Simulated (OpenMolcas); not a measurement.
# C2H7Si: excited-state calculation (part 1 of 3)

The run: excited-state calculation of C2H7Si, multiplicity 2. Method and program: NEVPT2/ANO-RCC-VDZ, DKH2 (OpenMolcas 26.06).

The geometry comes from this level: PBE0-D4/def2-TZVP.

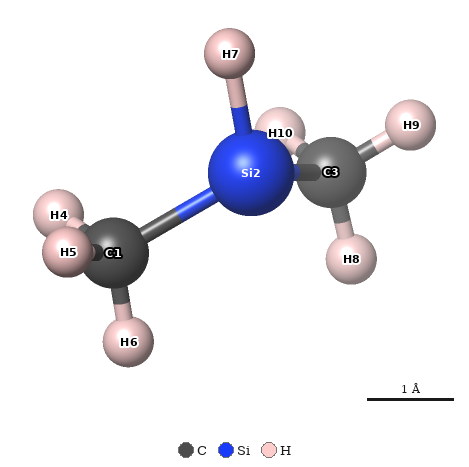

Fig. 1: The input geometry (ball-and-stick view, seen at a tilt; atoms are numbered from 1 in the order of the input). Bond lengths as drawn: C–H 1.09 to 1.10 Å, C–Si 1.88 Å and H–Si 1.49 Å.

## The input
```
>>> EXPORT MOLCAS_PRINT=2
&GATEWAY
COORD
10
angstrom
C       -1.065300       0.729000      -0.876200
Si       0.579500       0.676400       0.026300
C        0.745000      -0.863300       1.086800
H       -1.173700      -0.143700      -1.529000
H       -1.145400       1.625300      -1.494500
H       -1.899100       0.727900      -0.170400
H        1.707100       0.752000      -0.952200
H       -0.043500      -0.905000       1.841800
H        1.708100      -0.884600       1.600600
H        0.670300      -1.765000       0.469600
BASIS=ANO-RCC-VDZ
GROUP=NoSym
&SEWARD
&RASSCF
FILEORB=$CurrDir/step2.RasOrb
SPIN=2
NACTEL=3 0 0
INACTIVE=15
RAS2=3
CIROOT=2 2 1
ORBLISTING=Few
&CASPT2
PC-NEVPT2
MULTISTATE=all
```

Machine: 1 thread of Intel Xeon @ 2.50GHz (Skylake/Cascade Lake), 96 GiB of memory available, shared host.

Run as:
```bash
export MOLCAS_MEM=1860
pymolcas step5.inp > step5.log
```

## Log
```
--- Start Module: gateway ---

                                              &GATEWAY

                       available to each process: 1.9 GB of memory, 1 thread

++    Symmetry information:
      ---------------------

                    Character Table for C1

                             E
                    a        1  x, y, xy, Rz, z, xz, Ry, yz, Rx, I
--

++    Basis set information:
      ----------------------

      Basis set label: C.ANO-RCC...3S2P.

      Electronic valence basis set:
      ------------------
      Associated Effective Charge   6.000000 au
      Associated Actual Charge      6.000000 au
      Nuclear Model: Point charge

      Shell  nPrim  nBasis  Cartesian Spherical Contaminant
         s      14       3        X
         p       9       2        X

      Basis set label: SI.ANO-RCC...4S3P.

      Electronic valence basis set:
      ------------------
      Associated Effective Charge  14.000000 au
      Associated Actual Charge     14.000000 au
      Nuclear Model: Point charge

      Shell  nPrim  nBasis  Cartesian Spherical Contaminant
         s      17       4        X
         p      12       3        X

      Basis set label: C.ANO-RCC...3S2P.

      Electronic valence basis set:
      ------------------
      Associated Effective Charge   6.000000 au
      Associated Actual Charge      6.000000 au
      Nuclear Model: Point charge

      Shell  nPrim  nBasis  Cartesian Spherical Contaminant
         s      14       3        X
         p       9       2        X

      Basis set label: H.ANO-RCC...2S.

      Electronic valence basis set:
      ------------------
      Associated Effective Charge   1.000000 au
      Associated Actual Charge      1.000000 au
      Nuclear Model: Point charge

      Shell  nPrim  nBasis  Cartesian Spherical Contaminant
         s       8       2        X
--

++    Molecular structure info:
      -------------------------

                    ************************************************
                    **** Cartesian Coordinates / bohr, angstrom ****
                    ************************************************

     Center  Label                x              y              z                     x              y              z
        1      C1              -2.013125       1.377610      -1.655778             -1.065300       0.729000      -0.876200
        2      SI2              1.095096       1.278211       0.049700              0.579500       0.676400       0.026300
        3      C3               1.407846      -1.631401       2.053754              0.745000      -0.863300       1.086800
        4      H4              -2.217972      -0.271554      -2.889391             -1.173700      -0.143700      -1.529000
        5      H5              -2.164492       3.071372      -2.824196             -1.145400       1.625300      -1.494500
        6      H6              -3.588779       1.375532      -0.322009             -1.899100       0.727900      -0.170400
        7      H7               3.225951       1.421074      -1.799397              1.707100       0.752000      -0.952200
        8      H8              -0.082203      -1.710202       3.480498             -0.043500      -0.905000       1.841800
        9      H9               3.227841      -1.671652       3.024696              1.708100      -0.884600       1.600600
       10      H10              1.266683      -3.335367       0.887415              0.670300      -1.765000       0.469600

                    ***************************************
                    *    InterNuclear Distances / bohr    *
                    ***************************************

               1 C1            2 SI2           3 C3            4 H4            5 H5            6 H6
    1 C1       0.000000
    2 SI2      3.546770        0.000000
    3 C3       5.875187        3.546813        0.000000
    4 H4       2.069663        4.692168        6.279365        0.000000
    5 H5       2.063235        4.701023        7.659769        3.343989        0.000000
    6 H6       2.064371        4.699609        6.296996        3.344167        3.341467        0.000000
    7 H7       5.241225        2.824909        5.241172        5.804255        5.729797        6.973184
    8 H8       6.296378        4.699683        2.064474        6.870713        8.182208        6.023030
    9 H9       7.659802        4.701158        2.063184        8.160489        9.261915        8.182424
   10 H10      6.279899        4.692154        2.069728        5.982812        8.160596        6.872466

               7 H7            8 H8            9 H9           10 H10
    7 H7       0.000000
    8 H8       6.973239        0.000000
    9 H9       5.730343        3.341502        0.000000
   10 H10      5.803570        3.344358        3.343958        0.000000

                    *******************************************
                    *    InterNuclear Distances / angstrom    *
                    *******************************************

               1 C1            2 SI2           3 C3            4 H4            5 H5            6 H6
    1 C1       0.000000
    2 SI2      1.876870        0.000000
    3 C3       3.109015        1.876893        0.000000
    4 H4       1.095219        2.482989        3.322897        0.000000
    5 H5       1.091817        2.487674        4.053375        1.769563        0.000000
    6 H6       1.092418        2.486926        3.332227        1.769657        1.768228        0.000000
    7 H7       2.773537        1.494878        2.773509        3.071479        3.032078        3.690050
    8 H8       3.331900        2.486965        1.092472        3.635825        4.329838        3.187250
    9 H9       4.053393        2.487746        1.091790        4.318345        4.901194        4.329953
   10 H10      3.323179        2.482981        1.095253        3.165968        4.318401        3.636752

               7 H7            8 H8            9 H9           10 H10
    7 H7       0.000000
    8 H8       3.690079        0.000000
    9 H9       3.032367        1.768247        0.000000
   10 H10      3.071117        1.769758        1.769546        0.000000

                    **************************************
                    *    Valence Bond Angles / degree    *
                    **************************************
                          Atom centers                 Phi
                      4 H4       1 C1       5 H5       108.02
                      4 H4       1 C1       6 H6       107.98
                      5 H5       1 C1       6 H6       108.10
                      8 H8       3 C3       9 H9       108.10
                      8 H8       3 C3      10 H10      107.99
                      9 H9       3 C3      10 H10      108.02
--

            Nuclear Potential Energy            105.42808480 au

--- Stop Module: gateway /rc=_RC_ALL_IS_WELL_ ---

--- Start Module: seward ---

                                              &SEWARD

                       available to each process: 1.9 GB of memory, 1 thread

               SEWARD will generate:
                  Multipole Moment integrals up to order  2
                  Kinetic Energy integrals
                  Nuclear Attraction integrals (point charge)
                  One-Electron Hamiltonian integrals
                  Velocity integrals
                  Relativistic Douglas-Kroll-Hess integrals:
                    - Parametrization         : EXP
                    - DKH order of Hamiltonian: 2
                    - DKH order of Properties : 0
                         - multipole moment operators
                         - electric potential operators
                         - contact operators
                  Orbital angular momentum around (  0.3903   0.5351   0.0969 )
                  Velocity quadrupole around (  0.3903   0.5351   0.0969 )
                  Atomic mean-field integrals
                  Two-Electron Repulsion integrals

                   Integrals are discarded if absolute value <: 1.00E-14
                   Integral cutoff threshold is set to       <: 1.00E-16

            Nuclear Potential Energy            105.42808480 au

      Basis set specifications :
      Symmetry species         a
      Basis functions           45

--- Stop Module: seward /rc=_RC_ALL_IS_WELL_ ---
--- Module seward spent 3 seconds ---

--- Start Module: rasscf ---

                                              &RASSCF

                       available to each process: 1.9 GB of memory, 1 thread

      Header of the ONEINT file:
      --------------------------

      OrdInt status: non-squared

      Cartesian coordinates in angstrom:
      -----------------------------------------------------
      No.  Label        X            Y            Z
      -----------------------------------------------------
       1   C1        -1.06530000   0.72900000  -0.87620000
       2   SI2        0.57950000   0.67640000   0.02630000
       3   C3         0.74500000  -0.86330000   1.08680000
       4   H4        -1.17370000  -0.14370000  -1.52900000
       5   H5        -1.14540000   1.62530000  -1.49450000
       6   H6        -1.89910000   0.72790000  -0.17040000
       7   H7         1.70710000   0.75200000  -0.95220000
       8   H8        -0.04350000  -0.90500000   1.84180000
       9   H9         1.70810000  -0.88460000   1.60060000
      10   H10        0.67030000  -1.76500000   0.46960000
      -----------------------------------------------------
      Nuclear repulsion energy =  105.42808480

++    Wave function specifications:
      -----------------------------

      Number of closed shell electrons          30
      Number of electrons in active shells       3
      Max number of holes in RAS1 space          0
      Max nr of electrons in RAS3 space          0
      Number of inactive orbitals               15
      Number of active orbitals                  3
      Number of secondary orbitals              27
      Spin quantum number                      0.5
      State symmetry                             1
--

++    Orbital specifications:
      -----------------------

      Symmetry species                           1
                                                 a
      Frozen orbitals                            0
      Inactive orbitals                         15
      Active orbitals                            3
      RAS1 orbitals                              0
      RAS2 orbitals                              3
      RAS3 orbitals                              0
      Secondary orbitals                        27
      Deleted orbitals                           0
      Number of basis functions                 45
--

++    CI expansion specifications:
      ----------------------------

      Number of CSFs                             8
      Number of determinants                     9
      Number of root(s) required                 2
      Root chosen for geometry opt.              2
      CI roots used                              1     2
      weights                                0.500 0.500
      highest root included in the CI            2
      max. size of the explicit Hamiltonian      8
--

++    Optimization specifications:
      ----------------------------

      RASSCF algorithm: Conventional
      Maximum number of macro iterations       200
      Maximum number of SX iterations          100
      Threshold for RASSCF energy            1.000E-08
      Threshold for max MO rotation          1.000E-01
      Threshold for max BLB element          1.000E-04
      Level shift parameter                  5.000E-01
      Make Quasi-Newton update
--

      The MO-coefficients are taken from the file:
      step2.RasOrb
      Title: RASSCF average (pseudo-natural) orbitals

      Total molecular charge    0.00

      ************************************************************************************************************************
      *                                            Wave function control section                                             *
      ************************************************************************************************************************

                                         RASSCF iterations: Energy and convergence statistics
                                         ----------------------------------------------------

          iter iter root      energy       change     param      element    value   shift minimum  type update hh:mm:ss
 Nr of preliminary CI iterations:   1
        1   1    3    0  -369.19633197    0.00E+00   5.75E-06   17  28 1  5.01E-06   0.33   0.00    SX    NO    0:00:00
        2   1    3    0  -369.19633197   -2.14E-10  -4.56E-06   17  21 1  2.33E-06   0.33   0.00    SX    NO    0:00:00
        3   1    3    0  -369.19633197   -7.45E-11   3.59E-06   17  21 1  1.58E-06   0.33   0.00    SX    NO    0:00:00
        4   1    3    0  -369.19633197   -3.40E-11  -2.83E-06   17  21 1  1.08E-06   0.33   0.00    SX    NO    0:00:00
      Convergence after  4 iterations
        5   1    3    0  -369.19633197   -1.77E-11  -2.83E-06   11  16 1 -8.05E-07   0.33   0.00    SX    NO    0:00:00

      ************************************************************************************************************************
                                                      Wave function printout:
                       occupation of active orbitals, and spin coupling of open shells (u,d: Spin up or down)
      ************************************************************************************************************************

      Note: transformation to natural orbitals
      has been made, which may change the order of the CSFs.

      printout of CI-coefficients larger than  0.05 for root  1
      energy=    -369.307686
      conf/sym  111     Coeff  Weight
             1  2u0   0.81714 0.66772
             2  u20  -0.56224 0.31612
             4  udu  -0.06711 0.00450
             6  uud   0.06235 0.00389
             8  0u2   0.07697 0.00592

      printout of CI-coefficients larger than  0.05 for root  2
      energy=    -369.084978
      conf/sym  111     Coeff  Weight
             1  2u0  -0.55623 0.30939
             2  u20  -0.81630 0.66635
             3  20u   0.05079 0.00258
             4  udu  -0.05820 0.00339
             5  02u  -0.12124 0.01470

      Natural orbitals and occupation numbers for root  1
      sym 1:   1.983909   1.000236   0.015855

      Natural orbitals and occupation numbers for root  2
      sym 1:   1.000692   1.983652   0.015656

      ************************************************************************************************************************
      *                                                    Final results                                                     *
      ************************************************************************************************************************

++    Final optimization conditions:
      ------------------------------

      Average CI energy                            -369.19633197
      RASSCF energy for state  2                   -369.08497798
      Super-CI energy                                -0.00000000
      RASSCF energy change                           -0.00000000
      Max change in MO coefficients              -5.000E-06
      Max non-diagonal density matrix element    -2.830E-06
      Maximum BLB matrix element                 -8.050E-07
      (orbital pair  11,  16 in symmetry   1)
      Norm of electronic gradient            8.628E-02
--

      Final state energy(ies):
      ------------------------

::    RASSCF root number  1 Total energy:   -369.30768596
::    RASSCF root number  2 Total energy:   -369.08497798

++    Molecular orbitals:
      -------------------
```

The OpenMolcas run behind this (10 atoms in its input) took 5.7 s on one thread of Intel Xeon Platinum 8259CL (Skylake/Cascade Lake). The machine was shared, so the time is rough.
